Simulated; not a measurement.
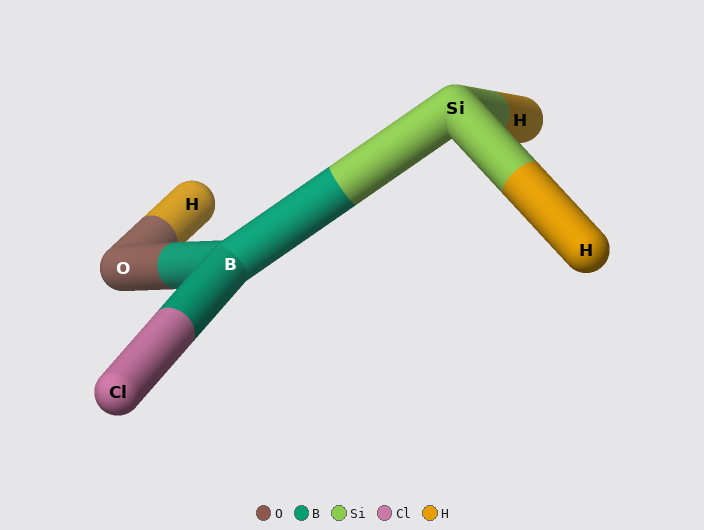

A stick model of a molecule.

The species has charge −1 and is a spin singlet. The geometry was computed by an optimisation with PBE0-D4/def2-TZVPD. No frequency run is at hand to confirm it as a minimum.

### Which formula does it have?

BClH₃OSi⁻, 7 atoms: 1 boron, 1 chlorine, 3 hydrogen, 1 oxygen and 1 silicon.

### What is the point group of this geometry?

C1.

### How many atoms are distinct by symmetry?

7: 1 O, 1 B, 1 Si, 1 Cl, 1 H, 1 H, 1 H.

The PBE0-D4/def2-TZVPD run behind this (7 atoms in its input) took 43 s of wall time on 2 threads of Intel Xeon Platinum 8259CL. The host was shared with other jobs. The program was a development build.
